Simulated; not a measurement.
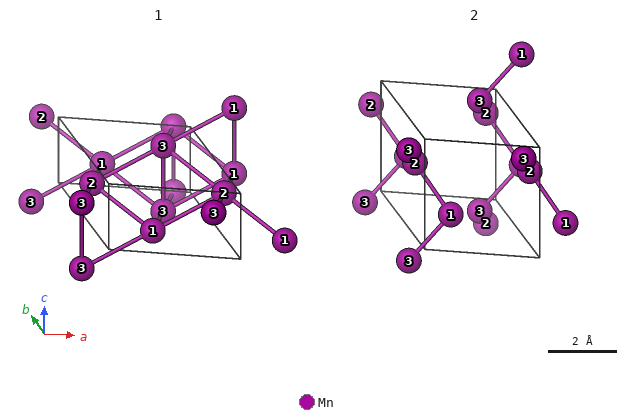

Two geometries of solid Mn (built on the trigonal selenium_152 type) (coarse preliminary run), drawn at one scale. One is the start of a relaxation, the other its converged end. A ball-and-stick model of the cell of the calculation, seen from a free direction.

Computed with DFT PBEsol, scalar-relativistic, plane waves, PAW. (plane-wave cutoff 420 eV; k-point mesh 6 × 6 × 4; occupations gaussian; smearing width 0.1 eV; collinear spin; cell and atoms relaxed; force threshold 0.04 eV/Å; at most 70 steps)

**Which geometry has the lower energy?**

Structure 1 is the relaxed one. Case: trigonal selenium type (P3_121, No. 152). The energy falls by 4.381 eV per cell of the calculation in 13 accepted moves (17 points after the start). The largest force component goes from 4.8 to 0.0031 eV/Å. Pressure: 8.24 GPa at the start and 0.26 GPa at the end. The line search rejected the trial steps at points 9, 15 of the run. The SCF was repeated twice at an unchanged geometry on a basis and grid sized afresh for the cell, which shifted the energy by 29.2 meV per cell of the calculation at most. The largest moves relative to the cell, 0.43 Å, are those of Mn1, Mn2 and Mn3. Mn1 goes along +a. The volume changes by −21.6 %, with a = b 3.436 → 3.947 Å (+14.9 %), c 3.898 → 2.316 Å (−40.6 %). Near-neighbour distances that change, for instance: Mn1–Mn1 3.898 → 2.316 Å, Mn1–Mn2 3.518 → 2.753 Å, Mn1–Mn2 (another image) 1.868 → 2.407 Å, Mn1–Mn2 (another image) 2.704 → 2.406 Å. Among the angles between lasting bonds that change: Mn2–Mn1–Mn3 103.1° → 69.8°. The space group (tolerance 0.01 Å) goes from P3_121 (No. 152) to R-3m (No. 166). The program noted that the starting moments weren't kept. The run may lie on a higher electronic state than the lowest, so the end point isn't shown to be the ground-state structure. The run took roughly 100 core-seconds on a shared host.

Limits of the set-up: the k-point mesh is coarse for a cell with partly filled bands.
